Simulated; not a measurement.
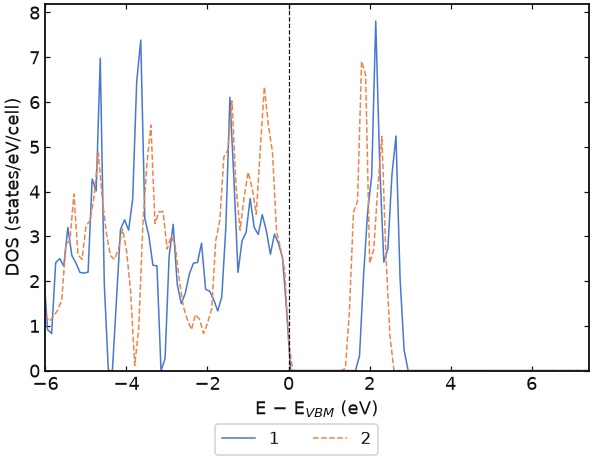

Total densities of states of NiO2, space group P-3m1 (No. 164), 3 atoms in the cell, CdI2 type, by two methods on the same cell. Each is counted from its own valence-band top.

> Which curve is which? The methods: PBE+U (7 eV), PBE+U (1 eV).

1 is PBE+U (7 eV); 2 is PBE+U (1 eV). PBE+U (7 eV) gives a gap of 1.71 eV and PBE+U (1 eV) gives a gap of 1.41 eV.

Settings. PBE+U (7 eV): DFT PBE+U, scalar-relativistic, plane waves, PAW, Ueff = 7 eV on Ni d, spin-polarised, 10×10×6 k mesh, 420 eV cutoff, Gaussian smearing of 0.05 eV. PBE+U (1 eV): DFT PBE+U, scalar-relativistic, plane waves, PAW, Ueff = 1 eV on Ni d, spin-polarised, 10×10×6 k mesh, 420 eV cutoff, Gaussian smearing of 0.05 eV.

The structure was built from a prototype or by substitution, so it need not be a known phase. Some starting moments didn't survive the run.

Run times: of two timed runs behind this (PBE+U single point; inputs of 3 atoms), the shorter took 4 s of wall time and the longer 4.3 s, on 2 threads of Arm Neoverse V2. The hosts were shared, and the program was a development build.
